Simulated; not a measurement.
**ThIr₅: geometry relaxation**

The run: geometry relaxation of ThIr₅ (P6/mmm, 6 atoms in the cell). Method and program: DFT PBE, scalar-relativistic, plane waves, PAW, no spin polarisation.

It belongs to a series of runs on one base structure; here: volume 17.895 Å³/atom. Figures and captions count atoms from 1; the log counts them from 0 in places.

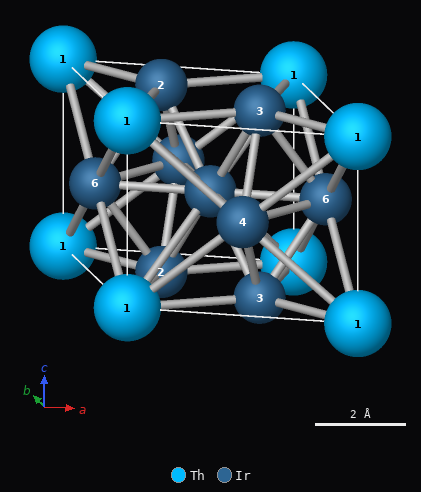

Figure 1. The starting structure (ball-and-stick view of the cell of the calculation, seen slightly off an axis; atoms are numbered from 1 in the order of the input).

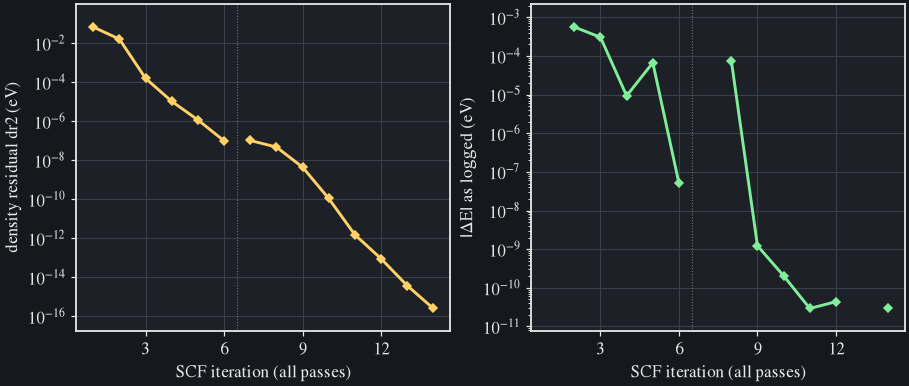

Figure 2. Convergence of the self-consistent field: density residual dr2 and size of the energy change against the SCF iteration. The dotted lines part the SCF passes of the relaxation: geometry steps, rejected trials and re-solves on a re-selected basis. The passes take 6 and 8 iterations.

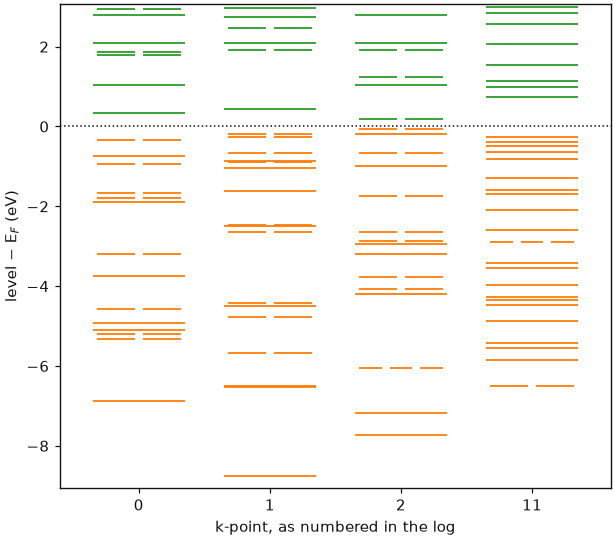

Figure 3. Kohn–Sham levels near the Fermi level (dotted) at the few k-points that the log prints; levels within 0.02 eV of each other stand side by side. The system is metallic on the full mesh.

The input that produced these results follows, with the program's output.

### Input
```yaml
crystal:
  lattice:
    - [5.335280693, 1.0e-10, 0.0]
    - [-2.6676403466, 4.6204886164, 0.0]
    - [0.0, 0.0, 4.3555411251]
  atoms:
    - { symbol: Th, position: [0.0, 0.0, 0.0] }
    - { symbol: Ir, position: [0.3333333333, 0.6666666667, 0.0] }
    - { symbol: Ir, position: [0.6666666667, 0.3333333333, 0.0] }
    - { symbol: Ir, position: [0.5, 0.0, 0.5] }
    - { symbol: Ir, position: [0.5, 0.5, 0.5] }
    - { symbol: Ir, position: [0.0, 0.5, 0.5] }
basis:
  ecutwfc: 420
  ecutrho_ratio: 4
kpoints:
  mp_grid: { grid: [4, 4, 4] }
hamiltonian:
  xc: pbe
scf:
  occupations: { method: gaussian, width: 0.05 }
output:
  forces: true
  stress: true
  eigenvalues: true
relax:
  f_tol: 0.01
  max_steps: 40
  cell: { stress_tol: 0.1, fix: [volume] }
```

Command:
```bash
dft run input.yaml --threads 4 --pin off --max-ram 8192MiB --backend cpu --events-out ev --progress --plain --runs-dir out
```

### The program's output
```
Engine: dft, x86_64-unknown-linux-gnu
Pseudopotentials: kind: paw
Pseudopotential: Th, paw, valence charge 12, recommended cutoff 420 eV (normal), Th.paw
Pseudopotential: Ir, paw, valence charge 17, recommended cutoff 420 eV (normal), Ir.paw
Functional definition: PBE
  parameter kappa = 0.804
  parameter beta = 0.06672455060314922
  exchange = pbe_x(kappa = kappa, mu = beta*pi^2/3)
  correlation = pbe_c(beta = beta)
Crystal: 6 atoms, lattice volume = 107.371 Å³
Basis set: ecut = 420 eV, 2133 PW (Γ), exchange–correlation on 72×72×60 points (8 copies of the dense FFT grid, shifted against one another)
Bands: 59, of which v1, the nominal top of the filled ones, is band 49 counted from 1 (48 counted from 0)
Symmetry: 24 space group operations
Space group: P6/mmm (ITA 191), of the structure as read, at distance tolerance 4.8e-5 Å
k-points: 12 of 64
Non-local potential: Th, projectors of the file, l = 0: 3, l = 1: 2, l = 2: 2, l = 3: 3
Non-local potential: Ir, projectors of the file, l = 0: 3, l = 1: 2, l = 2: 2, l = 3: 1
PAW form: soft (Blöchl's): semilocal exchange-correlation on the pseudo side does not see the compensation charge
PAW one-centre angular grid: Th, 590 points (default); XC on 64 Gauss nodes
PAW one-centre angular grid: Ir, 590 points (default); XC on 64 Gauss nodes
Initial density: superposition of atomic densities (neutral atoms: chi_scale 0, normalization atom), corrected by the library's trained network
Initial wavefunctions: pseudopotential atomic-orbital guess
Functional: x = pbe(κ = 0.804, μ = 0.2195149727645171), c = pbe(β = 0.06672455060314922)
SCF iter   1: F=—  HF=-72912.734595 eV  |F-HF|=—  |Δ(HF+E_count)|=         —  Δρ=7.00e-3  dr2=6.70e-2  ethr=1.77e-3  ⟨swp⟩=4.2  Hψ=2272  notcnv=0
preconditioner: auto → Resta (q_TF=auto, 2.682 Å⁻¹)  ε∞=16.1  [insulator: Δε(μ)=0.086 eV  Ē_g=6.835 eV  σ=0.050 eV  W_gap=0.70  n_scr=26 (ndim 8)  ℏωp=26.6 eV  f_vac=0.000  D(μ)=6.91/eV (n_scr^D=70)  ε∞_Penn≈16.1]
SCF iter   2: F=—  HF=-72912.734032 eV  |F-HF|=—  |Δ(HF+E_count)|=   5.63e-4  Δρ=3.62e-3  dr2=1.61e-2  ethr=6.90e-5  ⟨swp⟩=1.4  Hψ=848  notcnv=0  defer=14
SCF iter   3: F=—  HF=-72912.734337 eV  |F-HF|=—  |Δ(HF+E_count)|=   3.05e-4  Δρ=4.63e-4  dr2=1.57e-4  ethr=1.66e-5  ⟨swp⟩=2.0  Hψ=851  notcnv=0  defer=14
SCF iter   4: F=—  HF=-72912.734346 eV  |F-HF|=—  |Δ(HF+E_count)|=   9.32e-6  Δρ=7.41e-5  dr2=1.04e-5  ethr=1.62e-7  ⟨swp⟩=2.1  Hψ=993  notcnv=0  defer=14
SCF iter   5: F=—  HF=-72912.734279 eV  |F-HF|=—  |Δ(HF+E_count)|=   6.72e-5  Δρ=2.55e-5  dr2=1.16e-6  ethr=1.07e-8  ⟨swp⟩=2.0  Hψ=877  notcnv=0  defer=14
SCF iter   6: F=-72912.734279 eV  HF=-72912.734279 eV  |F-HF|=3.64e-8  |Δ(HF+E_count)|=   5.02e-8  Δρ=6.57e-6  dr2=9.83e-8  ethr=1.03e-10  ⟨swp⟩=7.7  Hψ=3208  notcnv=0
SCF 1 converged in 6 iterations: F = -72912.734279 eV  dr2 = 9.83e-8
  greatest PAW one-centre occupation: 1.000 electrons in one spin orbital (limit 2), on the Ir atom at site 5 (counted from 0), in its partial waves of l = 0
relax step   1: F+E_penalty+E_count = -72912.73427913 eV  Δ(F+E_penalty+E_count) = +0.000e0 eV  max|allowed force component| = 5.397e-17 eV/Å  Δτ_max = 0.0000 Å  P = +0.017 GPa  Ω = 107.371 Å³  fix = [volume]  reactions: volume +0.017 GPa  (6 SCF iters, dr2 threshold 1.00e-7 eV, accepted)
Initial density: handed on by an earlier stage of this run
Initial wavefunctions: pseudopotential atomic-orbital guess (no wavefunctions were taken with the density)
iter 1 solved again at ethr=4.55e-8 eV; its pass at ethr=3.10e-3 eV (dr2=4.42e-5 eV) is discarded
SCF iter   1: F=—  HF=-72912.734355 eV  |F-HF|=—  |Δ(HF+E_count)|=         —  Δρ=6.68e-6  dr2=1.02e-7  ethr=4.55e-8  ⟨swp⟩=4.0  Hψ=4306  notcnv=0
preconditioner: auto → Resta (q_TF=auto, 2.682 Å⁻¹)  ε∞=16.0  [insulator: Δε(μ)=0.061 eV  Ē_g=6.860 eV  σ=0.050 eV  W_gap=0.59  n_scr=26 (ndim 8)  ℏωp=26.6 eV  f_vac=0.000  D(μ)=8.12/eV (n_scr^D=82)  ε∞_Penn≈16.0]
SCF iter   2: F=—  HF=-72912.734279 eV  |F-HF|=—  |Δ(HF+E_count)|=   7.63e-5  Δρ=4.40e-6  dr2=4.70e-8  ethr=1.05e-10  ⟨swp⟩=2.7  Hψ=1290  notcnv=0
SCF iter   3: F=—  HF=-72912.734279 eV  |F-HF|=—  |Δ(HF+E_count)|=   1.22e-9  Δρ=1.28e-6  dr2=4.40e-9  ethr=4.84e-11  ⟨swp⟩=2.0  Hψ=963  notcnv=0
iter 4 did not close the SCF: its close was put off for the readings that it lacked (scf_convergence_deferred on its scf_iter line)
SCF iter   4: F=-72912.734279 eV  HF=-72912.734279 eV  |F-HF|=4.37e-11  |Δ(HF+E_count)|=  2.04e-10  Δρ=3.00e-7  dr2=1.09e-10  ethr=4.54e-12  ⟨swp⟩=2.0  Hψ=1010  notcnv=0
iter 5 did not close the SCF: its close was put off for the readings that it lacked (scf_convergence_deferred on its scf_iter line)
SCF iter   5: F=-72912.734279 eV  HF=-72912.734279 eV  |F-HF|=2.91e-11  |Δ(HF+E_count)|=  2.91e-11  Δρ=4.06e-8  dr2=1.51e-12  ethr=1.00e-12  ⟨swp⟩=1.0  Hψ=708  notcnv=0
iter 6 did not close the SCF: its close was put off for the readings that it lacked (scf_convergence_deferred on its scf_iter line)
SCF iter   6: F=-72912.734279 eV  HF=-72912.734279 eV  |F-HF|=4.37e-11  |Δ(HF+E_count)|=  4.37e-11  Δρ=1.04e-8  dr2=8.90e-14  ethr=1.00e-12  ⟨swp⟩=1.0  Hψ=708  notcnv=0
iter 7 did not close the SCF: its close was put off for the readings that it lacked (scf_convergence_deferred on its scf_iter line)
SCF iter   7: F=-72912.734279 eV  HF=-72912.734279 eV  |F-HF|=1.46e-11  |Δ(HF+E_count)|=    0.00e0  Δρ=2.27e-9  dr2=3.71e-15  ethr=1.00e-12  ⟨swp⟩=1.0  Hψ=708  notcnv=0
SCF iter   8: F=-72912.734279 eV  HF=-72912.734279 eV  |F-HF|=0.00e0  |Δ(HF+E_count)|=  2.91e-11  Δρ=5.15e-10  dr2=2.49e-16  ethr=1.00e-12  ⟨swp⟩=1.4  Hψ=1471  notcnv=0
SCF 2 converged in 8 iterations: F = -72912.734279 eV  dr2 = 2.49e-16
relax step   2: F+E_penalty+E_count = -72912.73427917 eV  Δ(F+E_penalty+E_count) = -3.690e-8 eV  max|allowed force component| = 5.089e-17 eV/Å  Δτ_max = 0.0000 Å  P = +0.017 GPa  Ω = 107.371 Å³  fix = [volume]  reactions: volume +0.017 GPa  stress off target by 6.77e-2 GPa on what of the cell is left free  SCF on the basis re-selected at this cell (its energy is not comparable with the rows above)  (8 SCF iters)
basis re-selected at this cell: Δ(F+E_penalty+E_count) = -3.690e-8 eV, ΔP = +0.000 GPa vs the last step (what re-selecting the basis moved, of the pressure what is left beyond the Pulay correction that the steps carried, after the strain that the cell walked since its last selection, with what the two solves' SCF thresholds leave and, on support functions, any second-order correction that the steps lacked; it is no measure of the basis error at this ecutwfc). This SCF's stress stands 6.77e-2 GPa from its target on what of the cell is left free (relax.cell.stress_tol is 1.00e-1 GPa) and its largest allowed force component is 5.09e-17 eV/Å (relax.f_tol is 1.00e-2 eV/Å): within both
SCF converged after 8 iterations
Free energy (F): -72912.734279 eV
Harris-Foulkes:  -72912.734279 eV  (|F-HF|=0.00e0)
Internal energy: -72912.724125 eV  (E = F + TS)
E sigma→0 (E₀):  -72912.729202 eV
Entropy (-TS):   -0.010154 eV (-1.692 meV/atom)
Fermi energy:    20.987909 eV
--- Per-component energies (eV) ---
  E_band       = -690.682627
  E_kinetic    = 3338.045658
  E_local      = -8085.525843  (includes V_loc(G=0)·N_el)
  E_nonlocal   = 524.992688
  E_hartree    = 3208.004797
  E_xc         = -1727.733217
  E_vxc        = -1676.570413  (∫ρ·V_xc dr)
  E_paw        = -58166.691371  (= ΣΔE_a)
  E_vpaw       = -1207.634608  (= ΣTr[D̂ρ^β])
  E_aug_tail   = 0.000297  (compensation charges beyond the density's cutoff)
  E_ewald      = -12003.817133
  E_smearing   = -0.010154  (= −TS)
  E_closure    = 0.000000  (closes the sum)
  Σ components = -72912.734279   (vs F -72912.734279, Δ=0.00e0)
--- Forces (eV/Å), atoms counted from 1 ---
  atom   1  Th    -0.00000000    -0.00000000     0.00000000
  atom   2  Ir     0.00000000     0.00000000     0.00000000
  atom   3  Ir     0.00000000    -0.00000000     0.00000000
  atom   4  Ir     0.00000000    -0.00000000     0.00000000
  atom   5  Ir     0.00000000     0.00000000     0.00000000
  atom   6  Ir     0.00000000     0.00000000     0.00000000
  max |Σ_I F_I| component: 8.33e-17 eV/Å
--- Stress (GPa, compression-positive) ---
       -0.016626      -0.000000       0.000000
       -0.000000      -0.016626       0.000000
        0.000000       0.000000       0.084959
  P = ⅓ Tr σ = 0.0172 GPa (0.172 kbar)
--- Band table (eV; the first three rows and the last of 12) ---
  k-point 0: bands = ["-71.2329", "-71.1876", "-71.1876", "-70.8286", "-70.8265", "-28.6502", "-28.4722", "-28.2036", "-28.2036", "-28.0943", "-28.0943", "-27.9859", "-27.8228", "-27.8228", "-27.6927", "-27.6838", "-27.6474", "-27.6474", "-27.5479", "-27.5479", "-17.8760", "4.0458", "4.0458", "4.2038", "11.5220", "14.1201", "15.6752", "15.6752", "15.8008", "15.8008", "15.9010", "16.0605", "16.4102", "16.4102", "17.2323", "17.7975", "17.7975", "19.0866", "19.1936", "19.1936", "19.3105", "19.3105", "20.0601", "20.0601", "20.2534", "20.6507", "20.6507", "21.3190", "22.0369", "22.7734", "22.7734", "22.8564", "22.8564", "23.0832", "23.7835", "23.9338", "23.9338", "24.1024", "24.1066"]
  k-point 1: bands = ["-71.2314", "-71.1876", "-71.1876", "-70.8302", "-70.8265", "-28.7157", "-28.3673", "-28.1928", "-28.1928", "-28.1430", "-28.1430", "-27.9149", "-27.8215", "-27.8215", "-27.7969", "-27.6927", "-27.5962", "-27.5962", "-27.5611", "-27.5611", "-17.8726", "4.0440", "4.0440", "4.0551", "12.2289", "14.4595", "14.4862", "15.3083", "15.3083", "16.2131", "16.2131", "16.4978", "16.5669", "16.5669", "18.3488", "18.3488", "18.4893", "18.5197", "18.5197", "19.3733", "19.9517", "20.0883", "20.0883", "20.1260", "20.3285", "20.3285", "20.7154", "20.7154", "20.8008", "20.8008", "21.4230", "22.9031", "22.9031", "23.0840", "23.4504", "23.4504", "23.7278", "23.9601", "24.2266"]
  k-point 2: bands = ["-71.2299", "-71.1876", "-71.1876", "-70.8317", "-70.8265", "-28.7712", "-28.1839", "-28.1839", "-28.1816", "-28.1816", "-28.1722", "-28.0000", "-27.8539", "-27.8200", "-27.8200", "-27.6927", "-27.5748", "-27.5748", "-27.5528", "-27.5528", "-17.8691", "3.9148", "4.0422", "4.0422", "13.2603", "13.8009", "14.9327", "14.9327", "14.9358", "16.8005", "16.9141", "16.9141", "17.2232", "17.2232", "17.8037", "18.0347", "18.1087", "18.1087", "18.3566", "18.3566", "19.2353", "19.2353", "20.0096", "20.3256", "20.3256", "20.7981", "20.9294", "20.9294", "21.1873", "21.1873", "22.0366", "22.2206", "22.2206", "22.8925", "22.8925", "23.0848", "23.7857", "24.1245", "24.3186"]
  k-point 11: bands = ["-71.2159", "-71.2017", "-71.1876", "-70.8300", "-70.8282", "-28.5781", "-28.3743", "-28.1852", "-28.1784", "-28.1743", "-28.0909", "-27.9461", "-27.8865", "-27.8841", "-27.8158", "-27.7591", "-27.5690", "-27.5689", "-27.5625", "-27.5583", "-17.8656", "3.9519", "4.0153", "4.0557", "14.4761", "14.4897", "15.1385", "15.4359", "15.5573", "16.1027", "16.5060", "16.6363", "16.7054", "17.0044", "17.4336", "17.5632", "18.0857", "18.0988", "18.1027", "18.4063", "18.8843", "19.2904", "19.4075", "19.6857", "20.1742", "20.3489", "20.4884", "20.5931", "20.7372", "21.7241", "21.9876", "22.1400", "22.5351", "23.0542", "23.5460", "23.8259", "23.9765", "24.1868", "24.2855"]
--- Relaxed structure (1 steps of the walk, 1 accepted, 1 SCFs on fresh bases) ---
  F+E_penalty+E_count = -72912.73427917 eV   max|allowed force component| = 5.089e-17 eV/Å   (the final SCF, on the basis selected at the relaxed cell)
  cell:  # Å, volume = 107.3711 Å³
    - [5.335280692995009, 1.0773498527895378e-10, 0.0]
    - [-2.667640346590806, 4.620488616400455, 0.0]
    - [0.0, 0.0, 4.3555411251]
  atoms:
    - { symbol: Th, position: [0.0, 0.0, 0.0] }
    - { symbol: Ir, position: [0.33333333333333326, 0.6666666666666669, 0.0] }
    - { symbol: Ir, position: [0.6666666666666667, 0.3333333333333333, 0.0] }
    - { symbol: Ir, position: [0.5, 0.0, 0.5] }
    - { symbol: Ir, position: [0.5, 0.5, 0.5] }
    - { symbol: Ir, position: [0.0, 0.5, 0.5] }
```

### Trajectory as extended XYZ (Å, eV, eV/Å), 2 frames, from step=1 to step=2
```
6
Lattice="5.3353 0.0000 0.0000 -2.6676 4.6205 0.0000 0.0000 0.0000 4.3555" Properties=species:S:1:pos:R:3:forces:R:3 step=1 energy=-72912.73428 pressure_GPa=0.02
Th    0.0000    0.0000    0.0000    0.0000   0.0000   0.0000
Ir    0.0000    3.0803    0.0000    0.0000   0.0000   0.0000
Ir    2.6676    1.5402    0.0000    0.0000   0.0000   0.0000
Ir    2.6676    0.0000    2.1778    0.0000   0.0000   0.0000
Ir    1.3338    2.3102    2.1778    0.0000   0.0000   0.0000
Ir   -1.3338    2.3102    2.1778    0.0000   0.0000   0.0000
6
Lattice="5.3353 0.0000 0.0000 -2.6676 4.6205 0.0000 0.0000 0.0000 4.3555" Properties=species:S:1:pos:R:3:forces:R:3 step=2 energy=-72912.73428 pressure_GPa=0.02
Th    0.0000    0.0000    0.0000    0.0000   0.0000   0.0000
Ir    0.0000    3.0803    0.0000    0.0000   0.0000   0.0000
Ir    2.6676    1.5402    0.0000    0.0000   0.0000   0.0000
Ir    2.6676    0.0000    2.1778    0.0000   0.0000   0.0000
Ir    1.3338    2.3102    2.1778    0.0000   0.0000   0.0000
Ir   -1.3338    2.3102    2.1778    0.0000   0.0000   0.0000
```

### Key numbers

| quantity | value |
| --- | --- |
| outcome | converged |
| space group (tolerance 0.01 Å) | P6/mmm (191) |
| electrons treated | 97 |
| free energy | −72912.7343 eV |
| Fermi energy | 20.988 eV |
| gap on the k-point mesh | none (metallic) |
| pressure | 0.02 GPa |
| final volume | 107.37 Å³ |
| largest force (length of the vector) at the end | under 0.001 eV/Å |
| final cell | a = 5.335 Å, b = 5.335 Å, c = 4.356 Å, α = 90.00°, β = 90.00°, γ = 120.00° |
| hardware | 4 threads of AMD EPYC (Zen 3), 32 GiB of memory available, shared host |
| wall time | 6.5 s (CPU time 17 s) |
| peak memory | 0.55 GiB |

### Remarks

Spin–orbit coupling is left out, which matters for Ir and Th.
